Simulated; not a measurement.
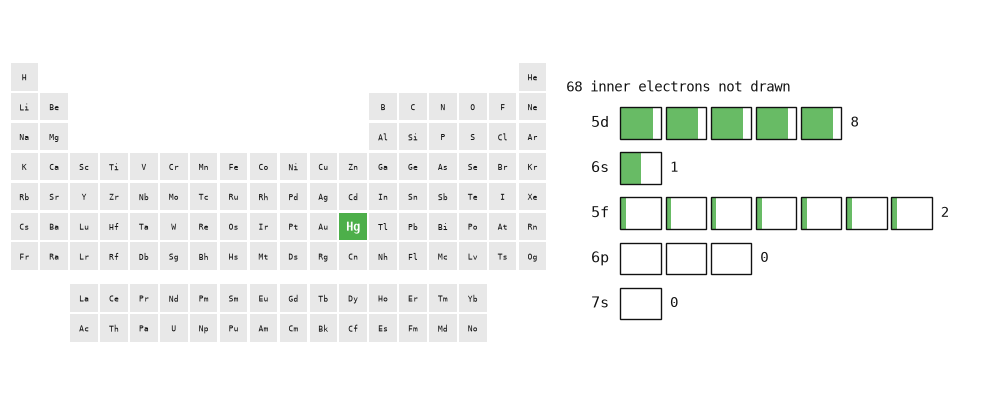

Fig. 1: Left, the place of mercury in the periodic table; right, the outer shells as the input fills them: a box for each of the 2l + 1 orbitals, shaded by the share of the shell that is filled, with the electron count at the right.

## Run report: Hg⁺, atomic calculation

System: the mercury ion Hg⁺ in the configuration [Xe] 4f14 5d8 5f2 6s1 (open shells shared over both j by 2j + 1).
Method: Dirac Kohn-Sham, HCTH/407, spin-unpolarised, spherical densities, point nucleus (the in-house radial solver).

Results in brief:

- outcome: converged
- total energy: −19671.0322 hartree
- kinetic energy: 22700.9072 hartree
- electron–nucleus energy: −49554.8854 hartree
- Hartree energy: 7567.0660 hartree
- exchange–correlation energy: −384.120044 hartree
- radius at density 0.001 e/bohr³: 5.19 bohr
- SCF iterations: 16
- hardware: 1 thread of Arm Neoverse V2, 23 GiB of memory available, shared host

Input:
```
Z 80
configuration [Xe] 4f14 5d8 6s1 5f2 6p0 7s0
relativity Dirac
functional hcth_407
spin unpolarised
j_filling average
nucleus point
c 137.035999084
```

Energies in input and log are in hartree, lengths in bohr.

The run was one of a batch that the task file lists, launched with:
```bash
python <driver script> task.json out
```

Log:
```
1s1/2   1   2.0000       -3052.31505703
2s1/2   1   2.0000        -541.83473693
2p1/2   1   2.0000        -519.97790262
2p3/2   1   4.0000        -448.39774229
3s1/2   1   2.0000        -129.46480468
3p1/2   1   2.0000        -119.61932399
3p3/2   1   4.0000        -103.75145871
3d3/2   1   4.0000         -87.46526015
3d5/2   1   6.0000         -84.05933628
4s1/2   1   2.0000         -29.32669249
4p1/2   1   2.0000         -25.10257271
4p3/2   1   4.0000         -21.26253602
4d3/2   1   4.0000         -14.35847748
4d5/2   1   6.0000         -13.64089504
4f5/2   1   6.0000          -4.73375892
4f7/2   1   8.0000          -4.57802285
5s1/2   1   2.0000          -5.39716290
5p1/2   1   2.0000          -3.99077887
5p3/2   1   4.0000          -3.29987014
5d3/2   1   3.2000          -1.36355064
5d5/2   1   4.8000          -1.28265964
6s1/2   1   1.0000          -0.94448194
5f5/2   1   0.8571          -0.11536885
5f7/2   1   1.1429          -0.11515311
6p1/2   1   0.0000          -0.63273391
6p3/2   1   0.0000          -0.55001854
7s1/2   1   0.0000          -0.27857501
Etot -19671.0322133248
Ekin 22700.907174139043
Encl -49554.88537436828
Eh 7567.066030698359
Exc -384.12004379392755
err 7.042316190749452e-09
it 16
```

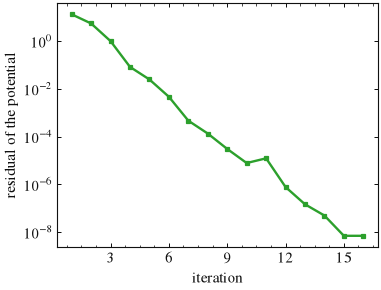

Fig. 2: Convergence: residual of the potential against the iteration. The residual falls almost steadily, with no more than small rises or pauses. It goes from 13 to 7.0×10⁻⁹ in 16 steps.

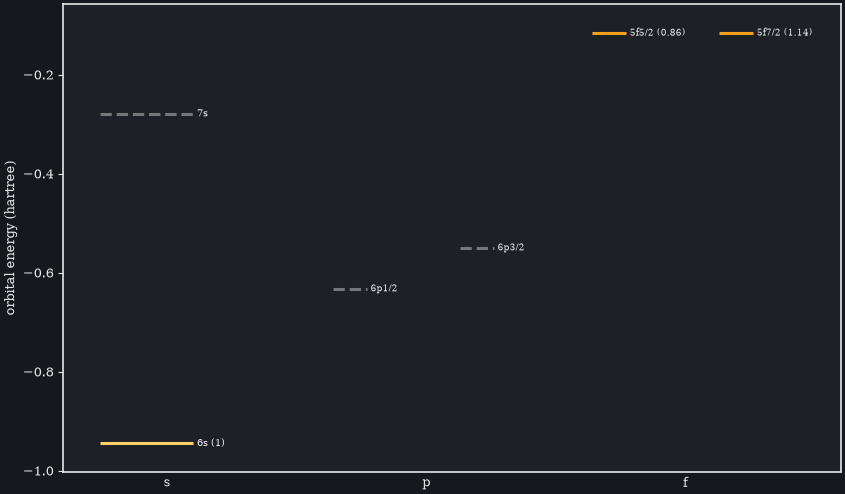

Fig. 3: The outer levels are drawn by angular momentum (occupations in brackets, the lower j at the left of each column, empty levels dashed). The highest occupied level is 5f7/2 at −0.115 hartree. From the top down the occupied levels run 5f7/2 (−0.115 hartree), 5f5/2 (−0.115 hartree), 6s (−0.944 hartree). The lowest empty level drawn is 6p1/2 at −0.633 hartree, below the highest occupied one, so this filling isn't the aufbau one. Spin-orbit splittings: 5f 0.000216 hartree, 6p 0.0827 hartree. The order isn't aufbau: the empty 6p1/2, 6p3/2 and 7s levels lie under the highest occupied one.

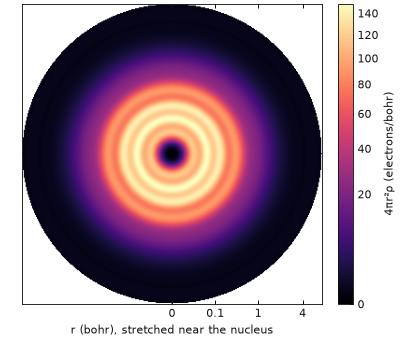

Fig. 4: The radial density 4πr²ρ as a disc about the nucleus, with the radius drawn as r to the power 0.3. There are 5 maxima, at r = 0.0112, 0.0510, 0.142, 0.368 and 5.20 bohr, parted by minima at 0.0220, 0.0914, 0.261 and 4.22 bohr, inside which lie 2.0, 11.1, 30.1 and 77.4 electrons. The outermost maximum is faint. The configuration has 6 principal shells, so not every shell has a maximum of its own.

The run behind this took 0.21 s of wall time on one thread of Arm Neoverse V2. The machine was shared, so the time is rough.
